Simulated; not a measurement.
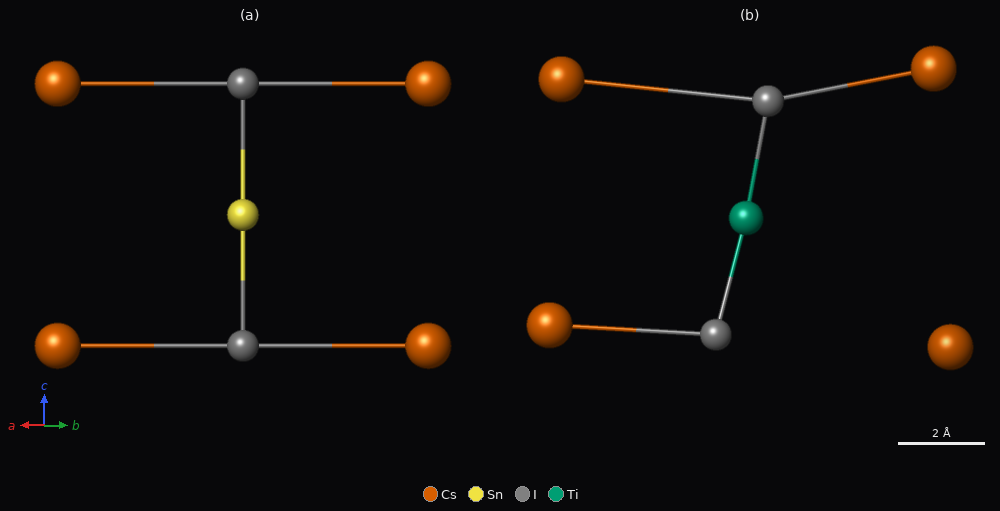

Left: perfect CsSnI$_{3}$. Right: the same region with one point defect, after relaxing the atoms in a supercell of 40 sites. Style: ball-and-stick. Shown: the atoms within 5.4 Å of one point, in a slice 4.2 Å thick across the line of sight, along [110].

The calculation used DFT, PBEsol, PAW, plane waves. Settings: plane-wave cutoff 420 eV; k-point mesh 1 × 1 × 1; mesh shifted by (0.25, 0.25, 0.25); no spin polarisation. Fermi-Dirac smearing of 0.01 eV. The axes drawn are those of the host's conventional cell.

### Which defect is it?

A tin atom is replaced by titanium.

The charge state of the cell is 0.

### What does the relaxation do around it?

In the host the Sn atom has 6 I at 3.08 Å; the Ti atom ends with 6 I at 2.74 to 3.24 Å. Of the host's atoms, an iodine atom moves furthest from its site, by 0.83 Å. The Ti atom itself moves about 0.11 Å from where it was put, the exact value depending on how a shift of the host is counted.

Cost: the PBEsol relaxation behind this (40 atoms in its input) took 33 s (wall time) on one NVIDIA GB200 GPU, with 8 threads of Arm Neoverse V2. The machine was shared, so the time is rough. The program was a development build.
